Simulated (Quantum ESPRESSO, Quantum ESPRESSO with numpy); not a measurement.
## BeH2 (invented, CdI2 type): Seebeck coefficient, 900 K against p-type doping, fitted and tested on a withheld row

System: BeH2 (invented, CdI2 type), 1 Be and 2 H in the cell, space group P-3m1. Cell as run: a = 2.312, b = 2.312, c = 4.103 Å, angles 90.0, 90.0, 120.0°, 3 atoms. From the study “Carriers in BeH2 (invented, CdI2 type)”.

Method: DFT PBEsol, scalar-relativistic, plane waves, PseudoDojo norm-conserving pseudopotentials (Quantum ESPRESSO 7.5). Settings shared by all rows: cutoff 88 Ry. Semilocal functionals usually give gaps that are too small, and light masses that are too light along with them. The structure was built on a prototype and is not known to exist; its stability against other structures was not tested.

Mean of the diagonal.

Computed values, one withheld:

```
p-type doping (cm⁻³)  Seebeck coefficient, 900 K (μV/K)
            1.000e17                             1042.8
            1.000e18                                  ?
            3.000e18                              749.7
            1.000e19                              646.0
            3.000e19                              551.5
            1.000e20                              448.1
            3.000e20                              354.5
            1.000e21                              254.2
```

**Question.** Fit the rows given and predict the Seebeck coefficient, 900 K at p-type doping = 1.000e18 cm⁻³.

**Law.** For a non-degenerate semiconductor the Seebeck coefficient moves by (k/e) ln 10 = 198 μV/K for each decade of carriers, a straight line in log10 n. Only rows with |S| over 200 μV/K (a picked bound, near the onset of degeneracy) and past any maximum of |S| are used. In symbols, S = c0 + c1 log10 n, with Seebeck coefficient, 900 K in μV/K.

**Fit.** Least squares on 7 rows: the means are 19.3473 for log10 n and 578.114 for the value; the sums about the means are Sxx = 10.8383 and Sxy = -2139.93. So c1 = Sxy/Sxx = -197.441 and c0 = 578.114 − c1 × 19.3473 = 4398.05.

```
p-type doping (cm⁻³)  log10 n  computed      fit  computed − fit
            1.000e17       17    1042.8  1041.55            1.25
            3.000e18   18.477     749.7   749.93           -0.23
            1.000e19       19     646.0   646.67           -0.67
            3.000e19   19.477     551.5   552.49           -0.99
            1.000e20       20     448.1   449.23           -1.13
            3.000e20   20.477     354.5   355.05           -0.55
            1.000e21       21     254.2   251.79            2.41
```

The slope is -197 μV/K a decade, 100 % of the non-degenerate 198.

**Prediction.** At p-type doping = 1.000e18 cm⁻³, log10 n = 18, so the law predicts 844.11 μV/K. The computed value is 844.4 μV/K, 0.29 above the prediction (under 0.1 % of it). The row lies between fitted rows, so this is an interpolation. The miss is smaller than the rms residual of the fit, 1.22.

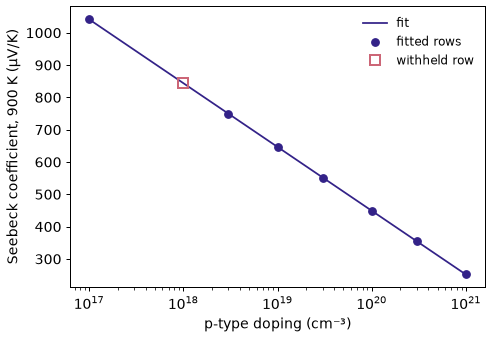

The rows, the fitted law and the withheld row.

Wall times in the study that this comes from, which may hold more runs than are used here (Quantum ESPRESSO's pw.x, PBEsol, BeH2, 3 atoms, cutoff 88 Ry), all on 4 MPI ranks of Arm Neoverse V2, shared host:

| run | k-mesh | dense mesh | runs | wall time |
| --- | --- | --- | --- | --- |
| SCF | 9×9×4 | – | 2 | 2.2 to 2.7 s each |
| cell relaxation | 9×9×4 | – | 1 | 31 s |
| states at fixed density | 18×18×8 | 18×18×8 | 1 | 9.6 s |
| bands at fixed density | – | – | 4 | 2.6 to 7.6 s each |

Each time is that of one step. Some steps read the files of earlier runs, which need not all be listed here.

[Launcher and loader lines and one remark on files are left out of these logs.]

[Logs are printed without paths, hosts, clocks, repeated set-up lines and the standing remarks that a program may print on its own settings, such as how far it seeks lower states.]

[Hosts, paths, dates, database ids (printed as entryN), source tags and the programs' standing remarks are cut or masked in the printed files.]
